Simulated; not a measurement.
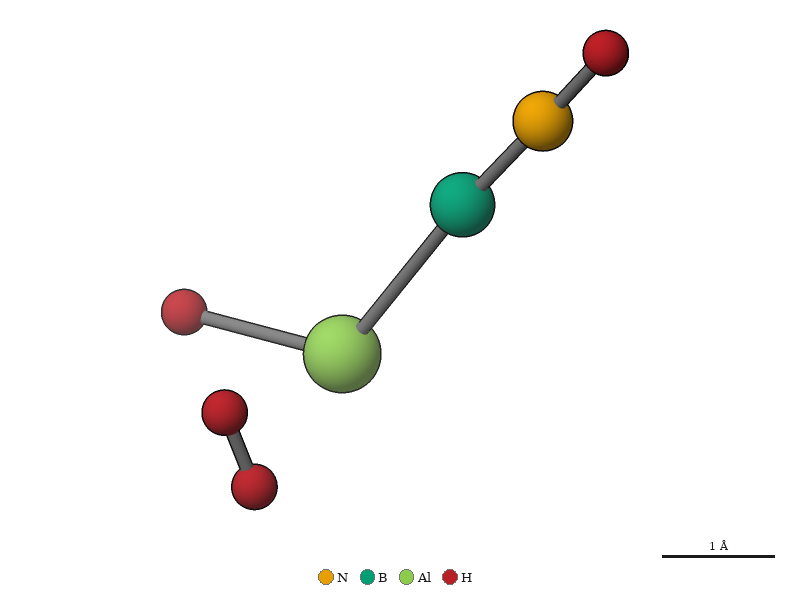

(Drawn from a calculation with the program.)

Rendered structure (ball-and-stick style).

The species is neutral and a spin doublet.

Describe the molecule.

It has 7 atoms: 1 aluminium, 1 boron, 4 hydrogen and 1 nitrogen (AlBH4N). Judged by distances it falls into 2 fragments: AlBH2N, H2. The point group is C1. It is an open-shell species. Coordination: 1 N linear; 1 B linear; 1 Al bent.

Timing: the PBE0-D4/def2-TZVP run behind this (7 atoms in its input) took 71 s of wall time on 2 threads of Arm Neoverse V2. The host was shared, so the time is rough. The program was a development build.
